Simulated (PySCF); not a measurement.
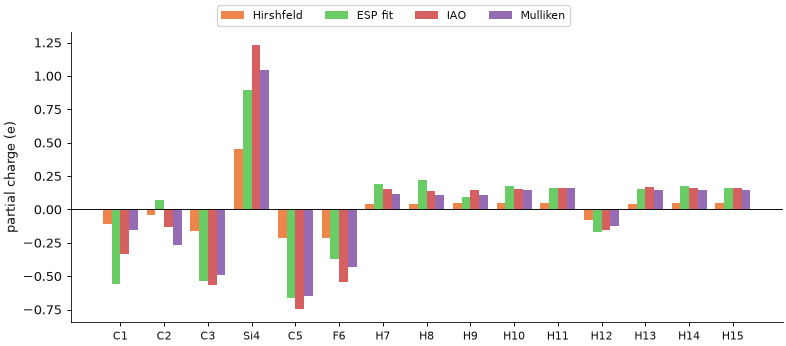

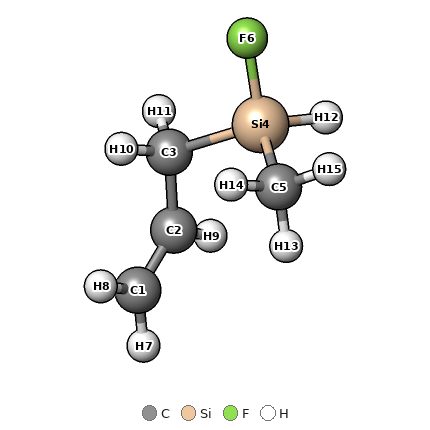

Atomic charges of C₄H₉FSi, SMILES C=CC[Si@H](C)F by 4 schemes, PBE0/pcSseg-1 with PySCF 2.14.0, at a GFN2-xTB geometry (no frequency check).

### Which atom is the most negative in each scheme?

Hirshfeld: F6 (−0.22 e) and C5 (−0.22 e); ESP fit: C5 (−0.66 e); IAO: C5 (−0.75 e); Mulliken: C5 (−0.65 e).

### On which atom do the schemes disagree most?

On Si4: Hirshfeld 0.46, ESP fit 0.89, IAO 1.23, Mulliken 1.04 e.

Note: the tight-binding geometry is rougher than a DFT one and adds to the error; one conformer of a flexible molecule.

Timing: the PBE0/pcSseg-1 NMR shielding run behind this (15 atoms in its input) took 13 s (wall time) on one thread of Arm Neoverse V2, with a peak memory of 0.72 GiB. The host was shared with other jobs.
